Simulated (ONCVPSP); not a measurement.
# Pseudopotential generation for fluorine: ONCV, PBE

Aim: build the potential from the settings below, then test how well it stands in for the atom: other configurations, scattering, ghost states and the plane-wave cutoff that it needs.

The numbers are computed with ONCVPSP 4.0.1.1 (patched build) (PBE, scalar-relativistic, spin-unpolarised reference atom).

**1. Starting point**

The settings as typed:

| Quantity | Value |
| --- | --- |
| element | fluorine (F, Z = 9) |
| type | optimised norm-conserving Vanderbilt (ONCV) |
| frozen core | [He] |
| valence charge | 7 |
| reference configuration | 2s1.75 2p5.25 |
| partial waves | 2s: rc 0.70 bohr, ncon 4, nbas 7, qcut 8.4 1/bohr, 1 projector; 2p: rc 1.30 bohr, ncon 3, nbas 7, qcut 9.8 1/bohr, 2 projectors, debl 4 Ha; d scattering state at 0.31 Ha: rc 1.25 bohr, ncon 4, nbas 8, qcut 6.8 1/bohr, 2 projectors, debl 2.3 Ha |
| local potential | polynomial inside 0.65 bohr (lpopt 5, dvloc0 4 Ha) |
| core correction | Teter function, fcfact 4, rcfact 1.3 |

The nodes and maxima of the atom's own shells, from an earlier all-electron run, set the scale for the radii.

All-electron outer shells of the reference configuration (PBE, scalar-relativistic, ld1.x):

| shell | level (eV) | outermost node (bohr) | outermost maximum (bohr) |
| --- | --- | --- | --- |
| 1s | -663.53 | – | 0.11 |
| 2s | -30.02 | 0.24 | 0.76 |
| 2p | -11.22 | – | 0.71 |

**2. Generating the potential**

Contents of F.dat:

```
# ATOM AND REFERENCE CONFIGURATION
# atsym  z   nc   nv     iexc    psfile
  F 9.00    1    2        4      upf
#
#   n    l    f
    1    0    2.00
    2    0    1.75
    2    1    5.25
#
# PSEUDOPOTENTIAL AND OPTIMIZATION
# lmax
    2
#
#   l,   rc,      ep,       ncon, nbas, qcut
    0    0.70    0.00    4    7    8.40
    1    1.30    0.00    3    7    9.80
    2    1.25    0.31    4    8    6.80
#
# LOCAL POTENTIAL
# lloc, lpopt,  rc(5),   dvloc0
    4    5    0.65    4.00
#
# VANDERBILT-KLEINMAN-BYLANDER PROJECTORs
# l, nproj, debl
    0    1    3.70
    1    2    4.00
    2    2    2.30
#
# MODEL CORE CHARGE
# icmod, fcfact, rcfact
    3    4.00    1.30
#
# LOG DERIVATIVE ANALYSIS
# epsh1, epsh2, depsh
   -3.00    5.00    0.02
#
# OUTPUT GRID
# rlmax, drl
    6.00    0.01
#
# TEST CONFIGURATIONS
# ncnf
    4
# nvcnf
#   n    l    f
    2
    2    0    2.00
    2    1    5.00
#
    2
    2    0    2.00
    2    1    4.00
#
    2
    2    0    2.00
    2    1    3.00
#
    2
    2    0    2.00
    2    1    4.50
#
```

Launch:

```sh
$ oncvpsp.x < F.dat > F.out
```

What the program wrote to F.out (without the consistency checks and plot data):

```text
ONCVPSP  (Optimized Norm-Conservinng Vanderbilt PSeudopotential)
scalar-relativistic version 4.0.1.1, modified

#   n    l    f        energy (Ha)
    1    0    2.00    -2.4384434E+01
    2    0    1.75    -1.1032802E+00
    2    1    5.25    -4.1236189E-01

Reference configufation results
  iterations    19
  all-electron total energy (Ha)   -9.95716926D+01

Begin loop to  construct optimized pseudo wave functions
and semi-local pseudopoentials for all angular momenta

Calculating optimized projector #   1

 for l=   0

    Fraction of norm inside rc  0.270687
    Optimizing pswf for qcut=   8.37 a_B^-1,  ecut=  35.05 Ha
    Residual kinetic energy error=  1.13D-02 Ha

    Energy error per electron        Cutoff
         Ha          eV             Ha
         0.01000     0.27211       35.99
         0.00100     0.02721      175.87
         0.00010     0.00272      237.63
         0.00001     0.00027      274.94

   Wellstate for l =  1  n =  4
     eigenvalue =   3.5876
     asymptotic potential =   4.0876
     half-point radius =  2.5147

Calculating optimized projector #   1

 for l=   1

    Fraction of norm inside rc  0.705126
    Optimizing pswf for qcut=   9.79 a_B^-1,  ecut=  47.94 Ha
    Residual kinetic energy error=  4.58D-06 Ha

    Energy error per electron        Cutoff
         Ha          eV             Ha
         0.01000     0.27211       28.22
         0.00100     0.02721       35.51
         0.00010     0.00272       41.24
         0.00001     0.00027       46.15

Calculating optimized projector #   2

 for l=   1

    Fraction of norm inside rc  0.126046
    Optimizing pswf for qcut=   9.79 a_B^-1,  ecut=  47.94 Ha
    Residual kinetic energy error=  4.93D-05 Ha

    Energy error per electron        Cutoff
         Ha          eV             Ha
         0.01000     0.27211       31.50
         0.00100     0.02721       39.41
         0.00010     0.00272       45.85
         0.00001     0.00027       96.14

   Wellstate for l =  2  n =  3
     eigenvalue =   0.3100
     asymptotic potential =   0.8100
     half-point radius =  7.6231

   Wellstate for l =  2  n =  4
     eigenvalue =   2.6100
     asymptotic potential =   3.1100
     half-point radius =  2.9294

Calculating optimized projector #   1

 for l=   2

    Fraction of norm inside rc  0.002134
    Optimizing pswf for qcut=   6.80 a_B^-1,  ecut=  23.09 Ha
    Residual kinetic energy error=  3.80D-06 Ha

    Energy error per electron        Cutoff
         Ha          eV             Ha
         0.01000     0.27211        0.99
         0.00100     0.02721        3.82
         0.00010     0.00272       11.00
         0.00001     0.00027       19.52

Calculating optimized projector #   2

 for l=   2

    Fraction of norm inside rc  0.139511
    Optimizing pswf for qcut=   6.80 a_B^-1,  ecut=  23.09 Ha
    Residual kinetic energy error=  1.09D-03 Ha

    Energy error per electron        Cutoff
         Ha          eV             Ha
         0.01000     0.27211       14.91
         0.00100     0.02721       23.34
         0.00010     0.00272       35.77
         0.00001     0.00027       89.74

Construct Vanderbilt / Kleinmman-Bylander projectors

B matrix Hermiticity error, ll=   1
   1   2   -2.0014E-04

  Orthonormal projector coefficients -3.8687E+00 -1.1747E+00

B matrix Hermiticity error, ll=   2
   1   2    5.8089E-06

  Orthonormal projector coefficients -8.2719E+00 -1.7589E+00

Model core correction analysis
  based on d2Exc/dn_idn_j

d2excae - all-electron derivatives

   -5.505956D-02   -4.697836D-02
   -4.698005D-02   -4.529624D-02

d2excps - pseudofunction derivatives with no core correction

   -5.285233D-02   -4.881518D-02
   -4.881584D-02   -4.631654D-02

rms 2nd derivative error    1.778829E-03

rmatch, rhocmatch    0.3376   15.7357

Teter function model core charge with specified parameters

d2excps - pseudofunction derivatives with core correction

   -5.225930D-02   -4.858161D-02
   -4.858230D-02   -4.638227D-02

rms 2nd derivative error    1.881393E-03

Pseudoatom total energy  -23.656524

Diagnostic tests using Vanderbilt-Kleinman-Bylander pseudopotentials
  1 or more projectors used as specified by nproj input data

   l    rcore       rmatch      e in        delta e   norm test  slope test

   0   0.7004018   0.7216675  -1.1032802  -0.0000316   0.9999994   0.9998948

   1   1.3047798   1.3443958  -0.4123619  -0.0000310   1.0000255   0.9999925
   1   1.3047798   1.3443958   3.5876381  -0.0000503   1.0001303   1.0001303

   2   1.2512710   1.2892623   0.3100000   0.0000139   1.0000462   1.0000462
   2   1.2512710   1.2892623   2.6100000   0.0000421   1.0001119   1.0001119

 Testing for bound ghosts
   n   l    E NL Schr. Eq   E Basis Diag.   E Cutoff

   1   0       -1.103312       -0.988515    254.07

   2   1       -0.412393       -0.407149    130.38

 Testing for highly-localized positive-energy ghosts
       l    <radius>/rc     E Basis Diag.   E Cutoff

Test configuration 0

   n   l     f        eae           eps        diff
   1   0  2.0000  -24.38443436
   2   0  1.7500   -1.10328018   -1.10331176   -3.16D-05
   2   1  5.2500   -0.41236189   -0.41239284   -3.10D-05

    Total energies and differences
      AE_ref= -9.95716926D+01  AE_tst= -9.95716926D+01  dif=  0.00D+00
      PS_ref= -2.36565243D+01  PS_tst= -2.36565243D+01  dif= -3.20D-14
      PSP excitation error=  3.20D-14

Test configuration 1

   n   l     f        eae           eps        diff
   1   0  2.0000  -24.37853201
   2   0  2.0000   -1.09878951   -1.09866307    1.26D-04
   2   1  5.0000   -0.40834358   -0.40795102    3.93D-04

    Total energies and differences
      AE_ref= -9.95716926D+01  AE_tst= -9.97443626D+01  dif= -1.73D-01
      PS_ref= -2.36565243D+01  PS_tst= -2.38292284D+01  dif= -1.73D-01
      PSP excitation error=  3.40D-05

Test configuration 2

   n   l     f        eae           eps        diff
   1   0  2.0000  -25.14104769
   2   0  2.0000   -1.74146106   -1.74102765    4.33D-04
   2   1  4.0000   -1.04032161   -1.03631171    4.01D-03

    Total energies and differences
      AE_ref= -9.95716926D+01  AE_tst= -9.90317940D+01  dif=  5.40D-01
      PS_ref= -2.36565243D+01  PS_tst= -2.31183868D+01  dif=  5.38D-01
      PSP excitation error=  1.76D-03

Test configuration 3

   n   l     f        eae           eps        diff
   1   0  2.0000  -26.10145694
   2   0  2.0000   -2.49865894   -2.49476598    3.89D-03
   2   1  3.0000   -1.80083139   -1.78560456    1.52D-02

    Total energies and differences
      AE_ref= -9.95716926D+01  AE_tst= -9.76211871D+01  dif=  1.95D+00
      PS_ref= -2.36565243D+01  PS_tst= -2.17164807D+01  dif=  1.94D+00
      PSP excitation error=  1.05D-02

Test configuration 4

   n   l     f        eae           eps        diff
   1   0  2.0000  -24.73357002
   2   0  2.0000   -1.40406893   -1.40400415    6.48D-05
   2   1  4.5000   -0.70677430   -0.70521530    1.56D-03

    Total energies and differences
      AE_ref= -9.95716926D+01  AE_tst= -9.94671589D+01  dif=  1.05D-01
      PS_ref= -2.36565243D+01  PS_tst= -2.35524503D+01  dif=  1.04D-01
      PSP excitation error=  4.60D-04
```

It took 3.7 s on 1 thread of Neoverse-N1, shared host.

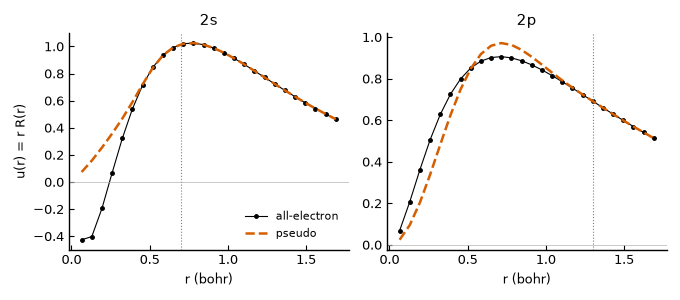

All-electron and pseudo partial waves (2s, 2p), with the matching radii dotted. The curves join 26 sampled radii.

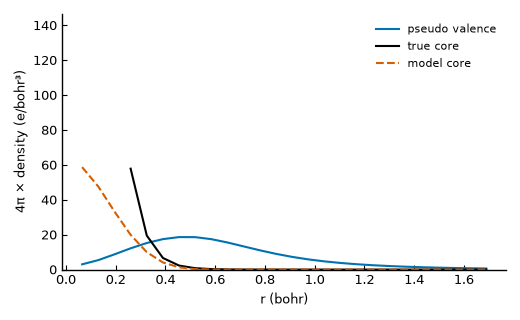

Valence density, true core and model core. The true core is left out near the nucleus, where the program caps it.

**3. The configuration tests of the same run**

Excitation and ionisation energies from 2s1.75 2p5.25, with the error of the potential.

```csv
valence configuration,charge,ΔE all-electron (eV),error AE − PS (meV)
2s2 2p5,0,-4.699,+0.9
2s2 2p4,+1,14.691,+48
2s2 2p3,+2,53.077,+286
2s2 2p4.5,+0.5,2.845,+13
```

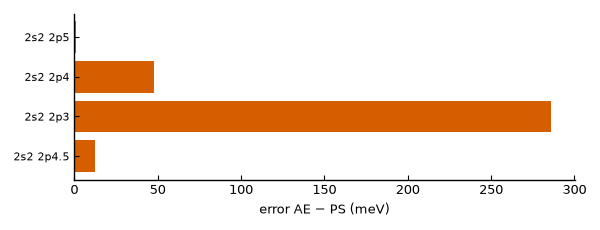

Error of the potential in each test configuration.

**4. Does it scatter like the atom?**

Taken from the files of the generation run. The phase is arctan(r·R′/R) of the radial function R, unwrapped, with energies in Ha. A pole is an energy at which the radial function vanishes at the test radius. The pseudo phase is shifted by a multiple of π to meet the all-electron one at the reference energy. Levels narrower than the energy grid can be missing from the poles. The last column is the largest difference on the grid between −0.5 and +0.5 Ha.

```tsv
channel	radius (bohr)	reference (Ha)	poles AE	poles PS	window around the reference with phases within 0.05 rad (Ha)	largest difference near zero (rad)
s	0.71	-1.10	none	none	the whole range	0.002
p	1.32	-0.41	0.60	0.60	the whole range	0.000
d	1.27	0.31	none	none	the whole range	0.000
```

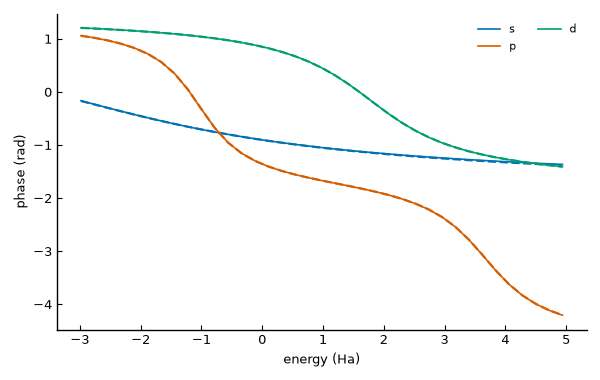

Phases by channel: all-electron solid, pseudo dashed.

**5. Plane-wave cutoff and ghosts**

From the same output: the cutoffs (Ha) at which the residual kinetic energy of the hardest occupied pseudo-wave falls to 1 and 0.1 mHa per electron are 176 Ha and 238 Ha.

The program's own ghost test: no bound ghost flagged; no localised positive-energy state flagged.

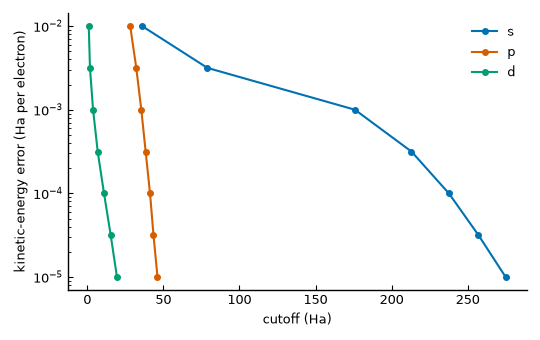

Convergence profile of the first projector's wave in each channel.

**6. What came out**

```
                                                quantity                  value
  cutoffs for 1 and 0.1 mHa per electron, occupied waves      176 Ha and 238 Ha
                                            bound ghosts             none found
                                          GHOST(+) flags     none at low energy
                            largest test error (AE − PS)  +286 meV, for 2s2 2p3
largest phase difference near zero energy, channels read              0.002 rad
 rms error of d²Exc/dn², without and with the model core      1.78 and 1.88 mHa
```

**Reading.** By total energies transferability is poor: the largest error is 286 meV on 53.1 eV, for 2s2 2p3. That test lies far up in energy; among those under 40 eV, nearer to bonding, the largest error is 48 meV. It counts as very hard, with 176 Ha needed at the looser tolerance. At the looser tolerance the 2s wave is the slowest; 2p needs 36 Ha. The program's ghost test flags no bound state. Near zero energy the phases of the channels with partial waves agree within 0.002 rad.
